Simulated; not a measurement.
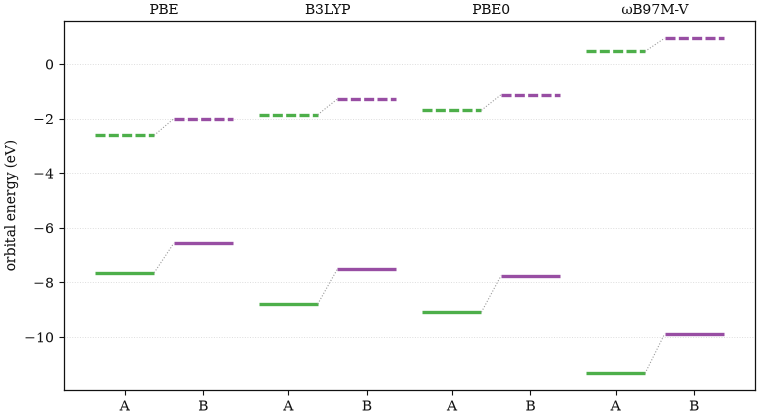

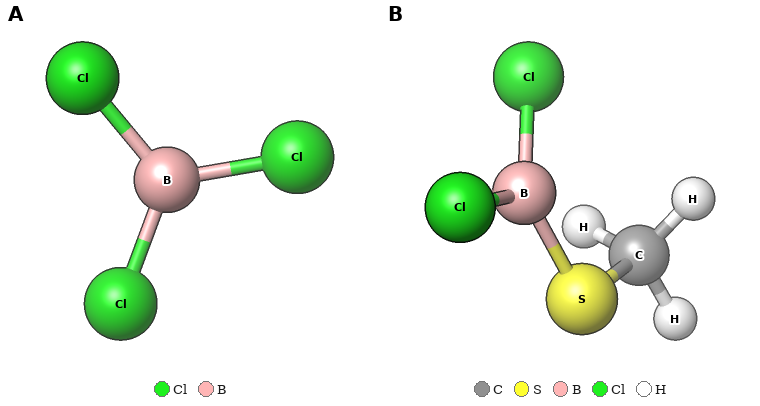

One change: A, BCl₃ (SMILES ClB(Cl)Cl), becomes B, CH₃BCl₂S (SMILES CSB(Cl)Cl). Cl on B is replaced by CH₃S (bound through S). HOMO (solid) and LUMO (dashed) computed in def2-TZVPP at PBE0-D4/def2-TZVP geometries, both minima by their frequencies, gas phase. Empty levels above zero depend strongly on the basis.

> What does the change do to HOMO and LUMO?

PBE: the HOMO rises by 1.08 eV, the LUMO rises by 0.61 eV, and the separation goes from 5.04 to 4.57 eV. B3LYP: the HOMO rises by 1.28 eV, the LUMO rises by 0.58 eV, and the separation goes from 6.94 to 6.23 eV. PBE0: the HOMO rises by 1.34 eV, the LUMO rises by 0.57 eV, and the separation goes from 7.40 to 6.63 eV. ωB97M-V: the HOMO rises by 1.45 eV, the LUMO rises by 0.49 eV, and the separation goes from 11.80 to 10.83 eV.

> Do the functionals agree on the effect?

They agree on the direction for both levels; the HOMO shift lies between 1.08 and 1.45 eV and the LUMO shift between 0.49 and 0.61 eV, while the separations themselves differ by up to 6.8 eV between functionals.

Note: one conformer of each flexible molecule.
